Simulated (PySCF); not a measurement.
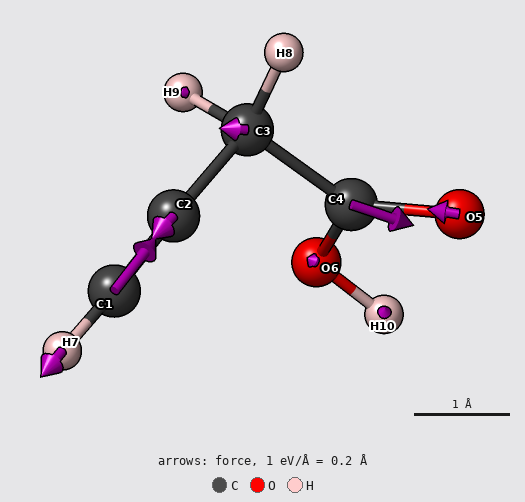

Starting geometry of C$_{4}$H$_{4}$O$_{2}$ with the computed forces as purple arrows. A ball-and-stick model, seen from a free direction.

The start comes from GFN2-xTB. Its atoms were then displaced at random by about 0.01 Å.

The calculation used PBE0-D3(BJ)/def2-SVP geometry optimisation, gas phase (PySCF 2.14.0, density-fitted response routines). 

Question: What follows when this structure is relaxed?

Answer: It isn't relaxed: the largest force vector, on C1, is 4.39 eV/Å. The final displacements have little in common with the starting forces (cosine between the two patterns 0.10). After 23 geometry steps the energy has fallen by 23.1 kJ/mol. The largest move after the best rigid fit is that of O5, 1.18 Å. Largest moves by element: O 1.18 Å, H 0.39 Å, C 0.22 Å. Some distances before and after: C1–H7 1.026 → 1.074 Å, C3–C4 1.470 → 1.517 Å, C4–O6 1.355 → 1.332 Å, C1–C2 1.230 → 1.210 Å. Bond angles that change, for instance: C2–C3–C4 107.1° → 116.8°, C4–O6–H10 112.3° → 106.5°, H8–C3–H9 111.1° → 105.9°. Among other motions, groups turn about C3–C4 by about 60°.

The PBE0-D3(BJ)/def2-SVP geometry optimisation behind this (10 atoms in its input) took 2.1 min of wall time on one thread of Arm Neoverse N1, with a peak memory of 0.42 GiB. The host was shared with other jobs.
